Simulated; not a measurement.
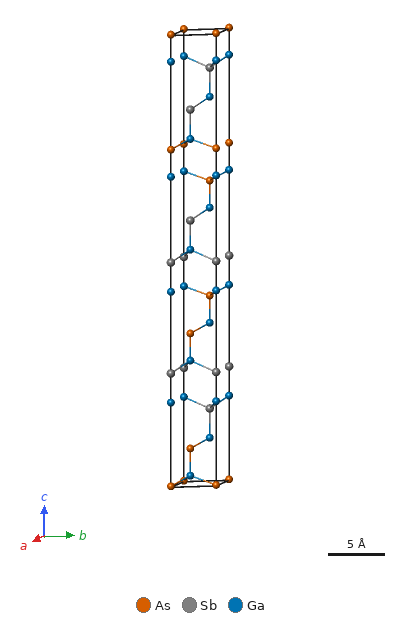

The structure as given in the input (ball-and-stick view of the cell 3 times as large as that of the calculation, set on its symmetry axes, seen slightly off an axis).

**Single-point calculation of Ga$_{2}$SbAs**

Ga$_{2}$SbAs (R3m, 8 atoms in the cell), computed with DFT, PBE with spin-orbit coupling, plane waves, PAW.

The structure was built on a prototype by a generator; it need not be a known phase. The run did not end well. The geometry comes from this level: r2SCAN.

Input
```yaml
crystal:
  lattice:
    - [2.0903844706, 1.2068840368, 13.6309614891]
    - [-2.0903844706, 1.2068840368, 13.6309614891]
    - [0.0, -2.4137680736, 13.6309614891]
  atoms:
    - { symbol: As, position: [0.0022417398, 0.0022417398, 0.0022417398] }
    - { symbol: As, position: [0.7476084661, 0.7476084661, 0.7476084661] }
    - { symbol: Sb, position: [0.4977360851, 0.4977360851, 0.4977360851] }
    - { symbol: Sb, position: [0.2522321384, 0.2522321384, 0.2522321384] }
    - { symbol: Ga, position: [0.6873908864, 0.6873908864, 0.6873908864] }
    - { symbol: Ga, position: [0.4328146949, 0.4328146949, 0.4328146949] }
    - { symbol: Ga, position: [0.1877176427, 0.1877176427, 0.1877176427] }
    - { symbol: Ga, position: [0.9422583467, 0.9422583467, 0.9422583467] }
kpoints:
  mp_grid: { grid: [8, 8, 8] }
  band_path:
    path:
      - [0.0, 0.0, 0.0]
      - [-0.5, -0.5, -0.5]
      - [-0.5, -0.1718928765, -0.8281071235]
      - [-0.1718928765, 0.1718928765, -0.5]
      - [0.0, 0.0, -0.5]
      - [0.0, 0.3359464383, -0.3359464383]
      - [-0.3359464383, 0.0, -0.6640535617]
      - [-0.5, 0.0, -0.5]
      - [-0.15, -0.15, -0.15]
      - [-0.3, -0.3, -0.3]
      - [0.25, 0.25, 0.25]
    npoints: 1
hamiltonian:
  xc: pbe
scf:
  occupations: { method: fermi_dirac, width: 0.02 }
  n_extra_bands: 12
magnetization:
  noncollinear: true
  spin_orbit: true
output:
  forces: true
  stress: true
  eigenvalues: true
  write_density: true
  write_potential: true
  elf: true
  volumetric_format: npy
```

Hardware: 4 threads of Arm Neoverse V2, 24 GiB of memory available, shared host.

Command:
```bash
dft run input.yaml --threads 4 --pin off --max-ram 6451MiB --backend cpu --events-out ev --progress --plain --runs-dir out
```

What the program printed
```
basis.fft_grid_basis auto: the FFT boxes are laid along the combinations [[1, -1, 0], [0, 1, 0], [0, -1, 1]] of the cell's own vectors, 4.181, 13.843 and 4.181 Å long. The dense box has 30×96×30 points. Along the cell's own vectors, as sized, it would have 96×96×96, 10.24 times as many. Of the 6 symmetry operations that the crystal satisfies within crystal.symmetry.tolerance (time reversal apart; of a slab, those that keep its plane) the dense box along the cell's own vectors carries 6, and the one as laid loses 4 of those. basis.fft_grid_basis: typed keeps the cell's own vectors: state it where this run's energies or levels are differenced outside the engine with another run's, or held beside a run that keeps those vectors. Those combinations have planes normal to reciprocal vector 3, as the cell's own vectors have. Each planar average written beside output.write_density, output.write_potential has a row for each plane of the box: 30. The volumetric files lie along those combinations, not along the cell's own vectors: a cube or XSF file states them, and fields.json those of NumPy files.
scf.n_extra_bands = 12 over 112 filled bands (N_el = 112.0): the run solves 124 bands
Engine: dft, aarch64-unknown-linux-gnu
Pseudopotentials: kind: paw_fr
Pseudopotential: As, paw_fr, valence charge 15, recommended cutoff 420 eV (normal), As.paw#standard-fr
Pseudopotential: Sb, paw_fr, valence charge 15, recommended cutoff 420 eV (normal), Sb.paw#standard-fr
Pseudopotential: Ga, paw_fr, valence charge 13, recommended cutoff 420 eV (normal), Ga.paw#standard-fr
Functional definition: PBE
  parameter kappa = 0.804
  parameter beta = 0.06672455060314922
  exchange = pbe_x(kappa = kappa, mu = beta*pi^2/3)
  correlation = pbe_c(beta = beta)
non-collinear run that drives no moment, with spin-orbit: no starting moment large enough to seed its density (crystal.atoms[].spin), no starting occupations that ask for one, no magnetisation constraint and no magnetic field, so the semilocal B_xc is pinned to zero
Crystal: 8 atoms, lattice volume = 206.333 Å³
Basis set: ecut = 420 eV, 3951 PW (Γ), FFT grids on a1−a2, a2, −a2+a3, exchange–correlation on 60×192×60 points (8 copies of the dense FFT grid, shifted against one another)
Bands: 124, of which v1, the nominal top of the filled ones, is band 112 counted from 1 (111 counted from 0)
Symmetry: 6 space group operations + 6 with time reversal
Magnetic group: BNS 160.66 (UNI 1296), of the structure as read, at distance tolerance 5.9e-5 Å
k-points: 65 of 512 (time reversal used)
Projection manifold: j_resolved (fully-relativistic pseudo-atomic orbitals)
Non-local potential: As, projectors of the file, l = 0: 2, l = 1: 4, l = 2: 6, l = 3: 2
Non-local potential: Sb, projectors of the file, l = 0: 2, l = 1: 4, l = 2: 4, l = 3: 4
Non-local potential: Ga, projectors of the file, l = 0: 2, l = 1: 4, l = 2: 6, l = 3: 2
PAW form: soft (Blöchl's): semilocal exchange-correlation on the pseudo side does not see the compensation charge
PAW one-centre angular grid: As, 590 points (default); XC on 64 Gauss nodes
PAW one-centre angular grid: Sb, 590 points (default); XC on 96 Gauss nodes
PAW one-centre angular grid: Ga, 590 points (default); XC on 64 Gauss nodes
Initial density: superposition of atomic densities (chi_scale 0.1, normalization cell, long waves kept (reshape's long-wave potential 0.59 eV rms))
Initial wavefunctions: pseudopotential atomic-orbital guess
Functional: x = pbe(κ = 0.804, μ = 0.2195149727645171), c = pbe(β = 0.06672455060314922)
SCF iter   1: F=—  HF=-37821.207710 eV  |F-HF|=—  |Δ(HF+E_count)|=         —  Δρ=3.33e-2  dr2=4.86e0  dr2_m=0.00e0 (ungated)  ethr=3.10e-3  |M|=0.00e0 ∫|m|=0.00e0 μB  |m|>n=0.0e0 m-floor=0.0e0 τ_xc=0.0e0  β_m=0.30  ⟨swp⟩=6.8  Hψ=37718  notcnv=0
preconditioner: auto → Resta (q_TF=auto, 2.464 Å⁻¹)  ε∞=3.8  [insulator: Δε(μ)=0.222 eV  Ē_g=13.161 eV  σ=0.020 eV  W_gap=0.58  n_scr=58 (ndim 8)  ℏωp=21.9 eV  f_vac=0.005  D(μ)=0.14/eV (n_scr^D=0)  ε∞_Penn≈3.8]
spin=Noncollinear: Resta preconditioning applied to the charge; magnetization (m_x, m_y, m_z) channels mix plain (no charge-response kernel on spin).
SCF iter   2: F=—  HF=-37820.691922 eV  |F-HF|=—  |Δ(HF+E_count)|=   5.16e-1  Δρ=2.43e-2  dr2=1.40e0  dr2_m=0.00e0 (ungated)  ethr=3.10e-3  |M|=0.00e0 ∫|m|=0.00e0 μB  |m|>n=0.0e0 m-floor=0.0e0 τ_xc=0.0e0  β_m=0.51  ⟨swp⟩=2.0  Hψ=10054  notcnv=0  defer=301
SCF iter   3: F=—  HF=-37820.491147 eV  |F-HF|=—  |Δ(HF+E_count)|=   2.01e-1  Δρ=9.49e-3  dr2=1.80e-1  dr2_m=0.00e0 (ungated)  ethr=1.25e-3  |M|=0.00e0 ∫|m|=0.00e0 μB  |m|>n=0.0e0 m-floor=0.0e0 τ_xc=0.0e0  β_m=0.66  ⟨swp⟩=2.5  Hψ=9912  notcnv=0  defer=330
SCF iter   4: F=—  HF=-37820.480788 eV  |F-HF|=—  |Δ(HF+E_count)|=   1.04e-2  Δρ=2.50e-3  dr2=1.38e-2  dr2_m=0.00e0 (ungated)  ethr=1.61e-4  |M|=0.00e0 ∫|m|=0.00e0 μB  |m|>n=0.0e0 m-floor=0.0e0 τ_xc=0.0e0  β_m=0.60  ⟨swp⟩=2.3  Hψ=13739  notcnv=0  defer=370
SCF iter   5: F=—  HF=-37820.478867 eV  |F-HF|=—  |Δ(HF+E_count)|=   1.92e-3  Δρ=1.07e-3  dr2=3.31e-3  dr2_m=0.00e0 (ungated)  ethr=1.23e-5  |M|=0.00e0 ∫|m|=0.00e0 μB  |m|>n=0.0e0 m-floor=0.0e0 τ_xc=0.0e0  β_m=0.75  ⟨swp⟩=2.1  Hψ=15468  notcnv=0  defer=364
SCF iter   6: F=—  HF=-37820.482144 eV  |F-HF|=—  |Δ(HF+E_count)|=   3.28e-3  Δρ=4.07e-4  dr2=4.07e-4  dr2_m=0.00e0 (ungated)  ethr=2.95e-6  |M|=0.00e0 ∫|m|=0.00e0 μB  |m|>n=0.0e0 m-floor=0.0e0 τ_xc=0.0e0  β_m=0.77  ⟨swp⟩=2.0  Hψ=12304  notcnv=0  defer=364
SCF iter   7: F=—  HF=-37820.482706 eV  |F-HF|=—  |Δ(HF+E_count)|=   5.62e-4  Δρ=1.23e-4  dr2=4.20e-5  dr2_m=0.00e0 (ungated)  ethr=3.63e-7  |M|=0.00e0 ∫|m|=0.00e0 μB  |m|>n=0.0e0 m-floor=0.0e0 τ_xc=0.0e0  β_m=0.74  ⟨swp⟩=2.0  Hψ=15054  notcnv=0  defer=364
SCF iter   8: F=—  HF=-37820.482675 eV  |F-HF|=—  |Δ(HF+E_count)|=   3.10e-5  Δρ=4.37e-5  dr2=3.68e-6  dr2_m=0.00e0 (ungated)  ethr=3.75e-8  |M|=0.00e0 ∫|m|=0.00e0 μB  |m|>n=0.0e0 m-floor=0.0e0 τ_xc=0.0e0  β_m=0.80  ⟨swp⟩=2.0  Hψ=15094  notcnv=0  defer=364
SCF iter   9: F=—  HF=-37820.482687 eV  |F-HF|=—  |Δ(HF+E_count)|=   1.24e-5  Δρ=1.37e-5  dr2=6.32e-7  dr2_m=0.00e0 (ungated)  ethr=3.29e-9  |M|=0.00e0 ∫|m|=0.00e0 μB  |m|>n=0.0e0 m-floor=0.0e0 τ_xc=0.0e0  β_m=0.73  ⟨swp⟩=2.0  Hψ=12404  notcnv=0  defer=364
```

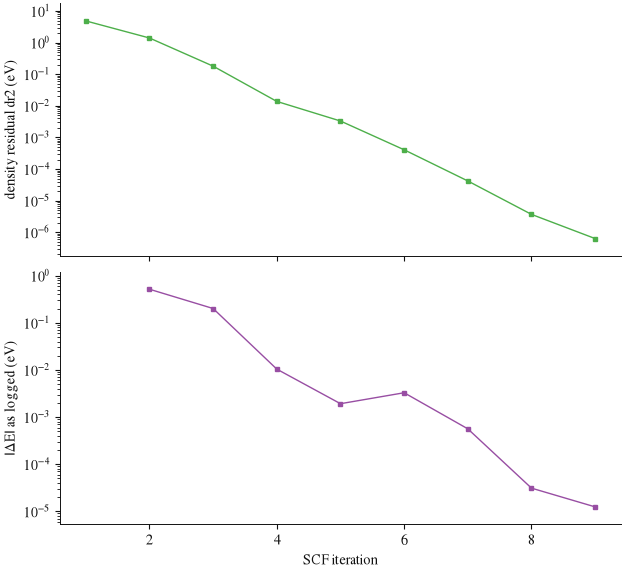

Convergence of the self-consistent field: density residual dr2 and size of the energy change against the SCF iteration. The run ended after 9 iterations.

What the run reported

```json
{"quantity": "outcome", "value": "stopped at the time limit"}
{"quantity": "space group (tolerance 0.01 Å)", "value": "R3m (160)"}
{"quantity": "wall time", "value": "4 min (CPU time 16 min)"}
{"quantity": "peak memory", "value": "3.9 GiB"}
```

The run was cut off by its time limit, so the output is incomplete.
